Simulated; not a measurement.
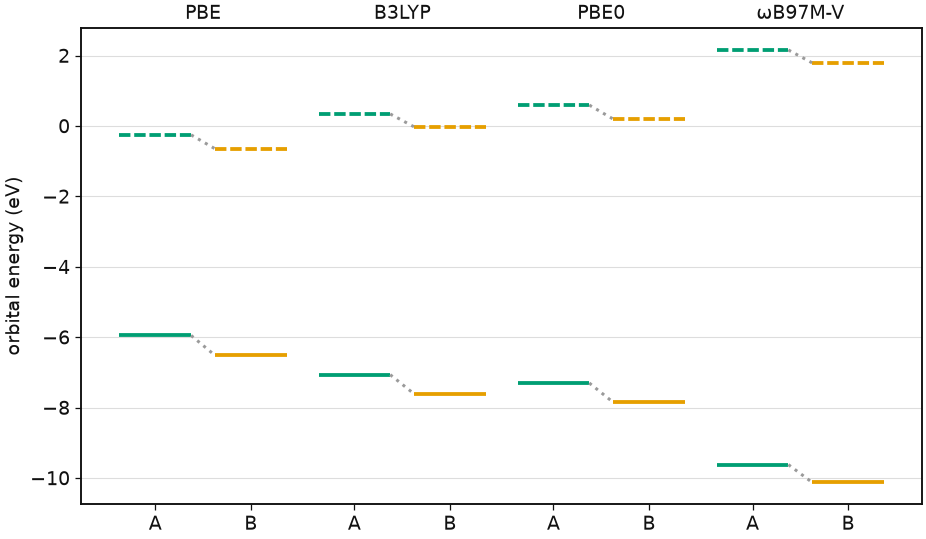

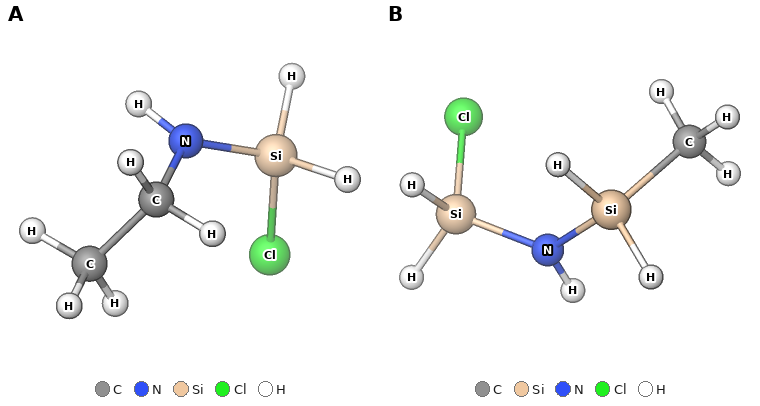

One change: A, C₂H₈ClNSi (SMILES CCN[SiH2]Cl), becomes B, CH₈ClNSi₂ (SMILES C[SiH2]N[SiH2]Cl). C₂H₅ on N is replaced by CH₅Si (bound through Si). HOMO (solid) and LUMO (dashed) computed in def2-TZVPP at PBE0-D4/def2-TZVP geometries, both minima by their frequencies, gas phase. Empty levels above zero depend strongly on the basis.

> What does the change do to HOMO and LUMO?

PBE: the HOMO falls by 0.57 eV, the LUMO falls by 0.39 eV, and the separation goes from 5.70 to 5.87 eV. B3LYP: the HOMO falls by 0.55 eV, the LUMO falls by 0.37 eV, and the separation goes from 7.41 to 7.59 eV. PBE0: the HOMO falls by 0.55 eV, the LUMO falls by 0.40 eV, and the separation goes from 7.90 to 8.05 eV. ωB97M-V: the HOMO falls by 0.51 eV, the LUMO falls by 0.37 eV, and the separation goes from 11.78 to 11.92 eV.

> Do the functionals agree on the effect?

They agree on the direction for both levels; the HOMO shift lies between −0.57 and −0.51 eV and the LUMO shift between −0.40 and −0.37 eV, while the separations themselves differ by up to 6.1 eV between functionals.

Caveats: one conformer of each flexible molecule.
